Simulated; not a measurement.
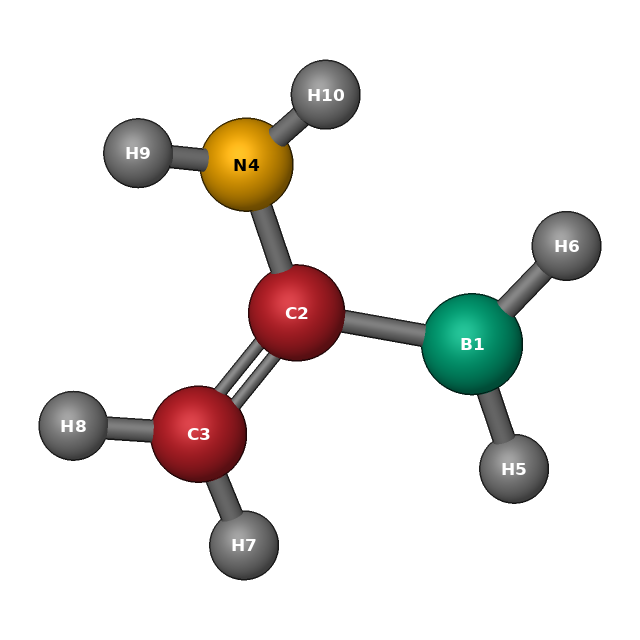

The questions are on Mulliken charges. Computed geometry: PBE0-D4/def2-TZVP optimisation. No frequency run is at hand to confirm it as a minimum. Properties computed with RKS PBE0-D4/def2-TZVP.

Give the Mulliken charges atom by atom.

```
atom  value (e)
  B1      −0.06
  C2       0.11
  C3      −0.32
  N4      −0.46
  H5       0.01
  H6       0.00
  H7       0.15
  H8       0.11
  H9       0.23
 H10       0.24
```

Mulliken values depend strongly on the basis set and can even reverse the polarity of a bond.

Run time: the PBE0-D4/def2-TZVP relaxation behind this (10 atoms in its input) took 43 s (wall time) on 2 threads of Arm Neoverse V1. The host was shared with other jobs. The program was a development build.
